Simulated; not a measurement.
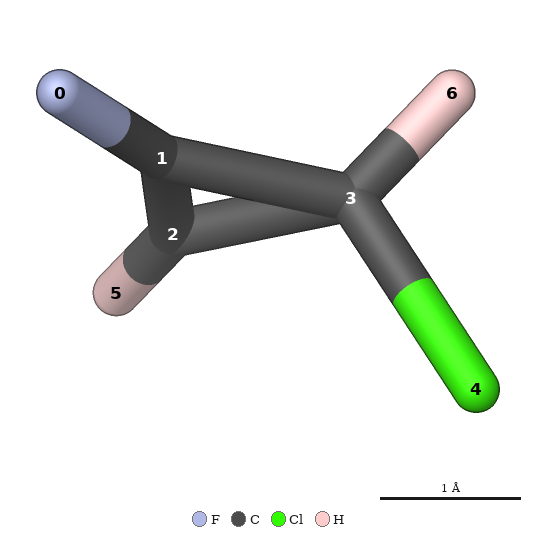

Starting geometry of the run. Atoms are numbered from 0, in the order of the input.

The calculation was set up as follows.

```yaml
crystal:
  periodic: [false, false, false]
  atoms:
    - {symbol: F, position_ang: [0.415953, -2.094463, -0.334423]}
    - {symbol: C, position_ang: [0.254769, -0.851449, 0.006887]}
    - {symbol: C, position_ang: [0.154652, 0.033261, 0.937234]}
    - {symbol: C, position_ang: [0.000685, 0.474118, -0.491641]}
    - {symbol: Cl, position_ang: [-1.623553, 0.912028, -1.122889]}
    - {symbol: H, position_ang: [0.123879, 0.365720, 1.959336]}
    - {symbol: H, position_ang: [0.734815, 1.092786, -1.000205]}
basis:
  gaussian: {orbitals: "6-31G*"}
magnetization: {spin_polarized: true, initial_magnetization: 0}
hamiltonian: {xc: {name: revPBE}, dispersion: d4}
md: {timestep: 0.5 fs, n_steps: 50, ensemble: nvt_langevin, temperature: 500, initial_velocities: maxwell_boltzmann, friction: 0.01, seed: 214}
```

Command:

```sh
dft run in.yaml --threads 2 --pin off --events-out ev --progress --plain --max-ram 4352MiB
```

Result (its end):

```
mean field -18375.53701673 eV, -675.2885299786 hartree, gradient 2.0e-5 eV, S^2 0.000000; 0 other end points of the search recorded, 0 dependent functions left out
the calculation of the forces begins
reference -18375.53704120 eV, -675.2885308777 hartree; 23, 23 occupied and 60, 60 virtual orbitals, 928 factors
928 factors; their error is unknown
mean field -18375.53701673 eV, -675.2885299786 hartree, gradient 2.0e-5 eV, S^2 0.000000; 1 other end points of the search recorded, 0 dependent functions left out
the calculation of the forces begins
reference -18375.53704120 eV, -675.2885308777 hartree; 23, 23 occupied and 60, 60 virtual orbitals, 928 factors
md step    50: t =    25.00 fs  T =   384.0 K  F+E_penalty+E_count = -18376.00813618 eV  E_kin = 0.347437 eV  (51 SCF iters, 3 dispersion substeps)
Total energy: -18376.00816065 eV, -675.3058441982 hartree
Atom 0 at     0.355330    -2.170177    -0.277133 Å, force    -0.116065    -0.012557    -0.435551 eV/Å
Atom 1 at     0.199400    -0.879669    -0.027001 Å, force     1.034316    -0.535151    -0.236656 eV/Å
Atom 2 at     0.182412     0.029532     0.897830 Å, force    -0.153289    -0.433056     1.473214 eV/Å
Atom 3 at     0.085119     0.496132    -0.499021 Å, force     0.014740     1.019924    -0.672028 eV/Å
Atom 4 at    -1.553582     0.955790    -1.165207 Å, force    -0.453716     0.400976    -0.301001 eV/Å
Atom 5 at     0.174958     0.211090     1.960008 Å, force    -0.087359     0.503792     0.291735 eV/Å
Atom 6 at     0.813632     1.252504    -0.897390 Å, force    -0.238628    -0.943928    -0.119712 eV/Å
Dipole moment:     0.406816    -0.058820     0.354866 e Å
```

The run converged.

Time and hardware: the run behind this (7 atoms in its input) took 79 s of wall time on 2 threads of Arm Neoverse V2. The host was shared, and the program was a development build.
